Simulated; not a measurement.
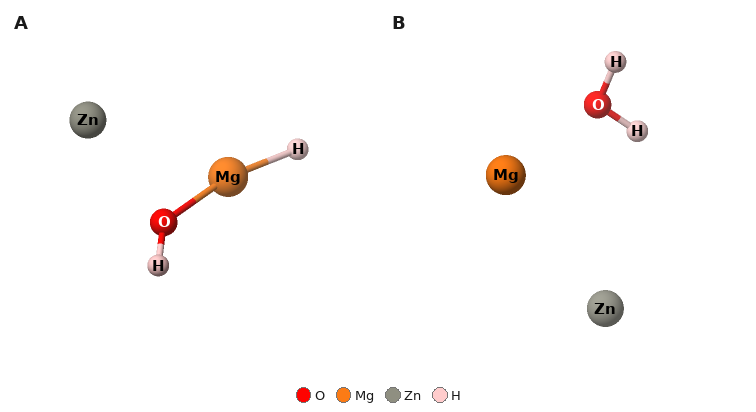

2 stationary structures of one formula. Geometries: PBE0-D4/def2-TZVP. Electronic energies: PBE-D4/def2-TZVPP, without zero-point energy. No frequency run is at hand to confirm each as a minimum.

Rank them by energy, lowest first.

A is lowest (Cs); B lies 0.673 eV above it (C1).

Of two timed runs behind this (PBE-D4/def2-TZVPP; inputs of 5 atoms), the shorter took 1.1 s of wall time and the longer 1.2 s, on 2 threads of Intel Xeon 6975P-C. The hosts were shared with other jobs. The program was a development build.
